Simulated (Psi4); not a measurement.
# NH+ (SMILES [NH+]) at CASSCF(5,4)/6-311+G(d,p) (nat orbs yes)

What is the energy change on altering one bond length of NH+ at CASSCF(5,4)/6-311+G** (nat orbs yes)? 

The calculation is run with Psi4 1.11.

5 further runs of the same task are left out: 1 that didn't finish, 4 set aside as unsound or not needed.

### Step 1. The system as given

NH+ has 2 atoms, charge +1, and is taken as a doublet. SMILES: `[NH+]`. Geometry: relaxed at GFN2-xTB.

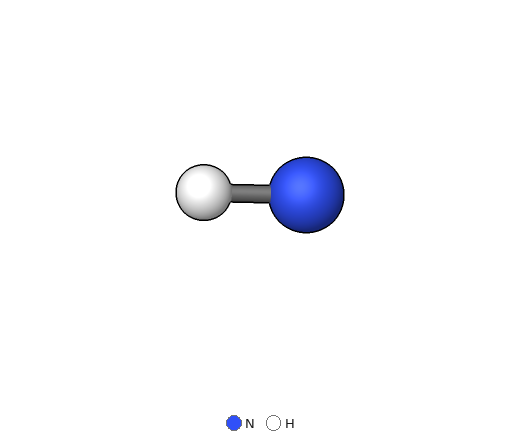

Viewed from a chosen angle; nitrogen blue, hydrogen white.

### Step 2. The energy at CASSCF(5,4)/6-311+G(d,p) (nat orbs yes)

Contents of calc.inp:

```
memory 1600 MB

molecule mol {
  1 2
  N      0.00000000     0.00000000     0.00000000
  H      0.00000000     0.00000000     2.06480925
  units au
  symmetry c1
  no_reorient
  no_com
}

set basis 6-311+G**
set reference rohf
set scf_type pk
set restricted_docc [1]
set mcscf_type conv
set mcscf_algorithm ah
set mcscf_maxiter 60
set active [4]
set nat_orbs true
set mcscf_r_convergence 0.0001
set mcscf_e_convergence 1e-06

E, wfn = energy("casscf", return_wfn=True)
print_variables()
```

The run is started by

```sh
psi4 -i calc.inp -o calc.out -n 1
```

calc.out:

```text
[...]
  Running in c1 symmetry.
[...]
  Nuclear repulsion =    3.390143665813198
[...]
  Multiplicity = 2
[...]
  Nalpha       = 4
  Nbeta        = 3
[...]
    Number of basis functions: 28
[...]
   @ROHF iter   1:   -54.42280391956280   -3.76290e-01   9.77506e-03 DIIS
[...]
   @ROHF iter   9:   -54.49983075737690   -2.28795e-12   3.87654e-09 DIIS
[...]
    Orbital Energies [Eh]
    ---------------------
    Doubly Occupied:
       1A    -16.190033     2A     -1.499084     3A     -1.015090
    Singly Occupied:
       4A     -0.643141
[...]
Warning: iopen=0,opentype!=closed. Making iopen=1
[...]
   @MCSCF Final Energy:  -54.525548475799773
[...]
    Warning: Norm of correction (root 0) is < 1.0E-13
   @CI  1:     0    -54.525548475800   -1.7764E-15   6.7106E-14 c
   ==> Energetics <==
    SCF energy =          -54.499830757376898
    Total MCSCF energy =  -54.525548475799773
[...]
 Multipole Moments:
 ------------------------------------------------------------------------------------
     Multipole            Electronic (a.u.)      Nuclear  (a.u.)        Total (a.u.)
 ------------------------------------------------------------------------------------
 L = 1.  Multiply by 2.5417464519 to convert [e a0] to [Debye]
 Dipole X            :          0.0000000            0.0000000            0.0000000
 Dipole Y            :         -0.0000000            0.0000000           -0.0000000
 Dipole Z            :         -1.0960141            2.0648093            0.9687952
 Magnitude           :                                                    0.9687952
[...]
```

Wall time 1.9 s (1 thread of Intel Xeon Platinum 8488C (Sapphire Rapids), shared host); peak memory 0.17 GiB.

### Step 3. The distorted shape

Contents of job.py:

```python
import psi4

psi4.set_memory(1600000000)
psi4.set_num_threads(1)
psi4.core.set_output_file('hn.out', False)

molecule = psi4.geometry("""
1 2
N      0.000000     0.000000    -0.218550
H      0.000000     0.000000     1.092650
symmetry c1
no_reorient
no_com
""")

psi4.set_options({
    'reference': 'rohf',
    'scf_type': 'pk',
    'restricted_docc': [1],
    'mcscf_type': 'conv',
    'mcscf_algorithm': 'ah',
    'mcscf_maxiter': 60,
    'active': [4],
    'nat_orbs': True,
    'mcscf_r_convergence': 0.0001,
    'mcscf_e_convergence': 1e-06,
})

e, wfn = psi4.energy("casscf/6-311+G**", return_wfn=True)
print('E =', round(e, 9))
for k, v in sorted(psi4.core.scalar_variables().items()):
    print(f'{k:45s} {v:18.10f}')
```

The run is started by

```sh
python job.py
```

hn.out:

```text
[...]
  Running in c1 symmetry.
[...]
  Nuclear repulsion =    2.825076628043014
[...]
  Multiplicity = 2
[...]
  Nalpha       = 4
  Nbeta        = 3
[...]
    Number of basis functions: 28
[...]
   @ROHF iter   1:   -54.39162130823035   -4.38352e-01   9.90564e-03 DIIS
[...]
   @ROHF iter   9:   -54.47184703947393   -5.12301e-12   7.37935e-09 DIIS
[...]
    Orbital Energies [Eh]
    ---------------------
    Doubly Occupied:
       1A    -16.179048     2A     -1.437913     3A     -0.956212
    Singly Occupied:
       4A     -0.623202
[...]
Warning: iopen=0,opentype!=closed. Making iopen=1
[...]
   @MCSCF Final Energy:  -54.497110098041830
[...]
    Warning: Norm of correction (root 0) is < 1.0E-13
   @CI  1:     0    -54.497110098042   1.7764E-15   1.1234E-13 c
   ==> Energetics <==
    SCF energy =          -54.471847039473936
    Total MCSCF energy =  -54.497110098041830
[...]
 Multipole Moments:
 ------------------------------------------------------------------------------------
     Multipole            Electronic (a.u.)      Nuclear  (a.u.)        Total (a.u.)
 ------------------------------------------------------------------------------------
 L = 1.  Multiply by 2.5417464519 to convert [e a0] to [Debye]
 Dipole X            :          0.0000000            0.0000000            0.0000000
 Dipole Y            :          0.0000000            0.0000000            0.0000000
 Dipole Z            :          1.5974094           -0.8261883            0.7712212
 Magnitude           :                                                    0.7712212
[...]
```

On the terminal:

```text
E = -54.497110098
CI CORRELATION ENERGY                              -0.0252630586
CI ROOT 0 CORRELATION ENERGY                       -0.0252630586
CI ROOT 0 TOTAL ENERGY                            -54.4971100980
CI TOTAL ENERGY                                   -54.4971100980
CURRENT CORRELATION ENERGY                         -0.0252630586
CURRENT ENERGY                                    -54.4971100980
CURRENT REFERENCE ENERGY                          -54.4718470395
DD SOLVATION ENERGY                                 0.0000000000
DETCI AVG DVEC NORM                                 0.0000000000
FCI CORRELATION ENERGY                             -0.0252630586
FCI TOTAL ENERGY                                  -54.4971100980
HF KINETIC ENERGY                                  54.2585418547
HF POTENTIAL ENERGY                              -108.7303888942
HF TOTAL ENERGY                                   -54.4718470395
HF VIRIAL RATIO                                     2.0039312738
MCSCF TOTAL ENERGY                                -54.4971100980
NUCLEAR REPULSION ENERGY                            2.8250766280
ONE-ELECTRON ENERGY                               -76.4440483464
PCM POLARIZATION ENERGY                             0.0000000000
PE ENERGY                                           0.0000000000
SCF ITERATION ENERGY                              -54.4718470395
SCF ITERATIONS                                      9.0000000000
SCF TOTAL ENERGY                                  -54.4718470395
TWO-ELECTRON ENERGY                                19.1471246789
```

Run time: 1.8 s. Hardware: 1 thread of Intel Xeon Platinum 8488C (Sapphire Rapids), shared host; peak memory 0.17 GiB.

### Step 4. Outcome

Level: CASSCF(5,4)/6-311+G** (nat orbs yes).

| quantity | value |
| --- | --- |
| first shape: total energy | -54.52555 Eh |
| distorted shape: total energy | -54.49711 Eh |
| energy change with the N1–H2 bond stretched from 1.093 to 1.311 Å | 0.774 eV |

What this shows: With the N1–H2 bond stretched from 1.093 to 1.311 Å the energy rises by 0.77 eV (74.7 kJ/mol). The first shape isn't relaxed at this level, so the change isn't measured from a minimum.
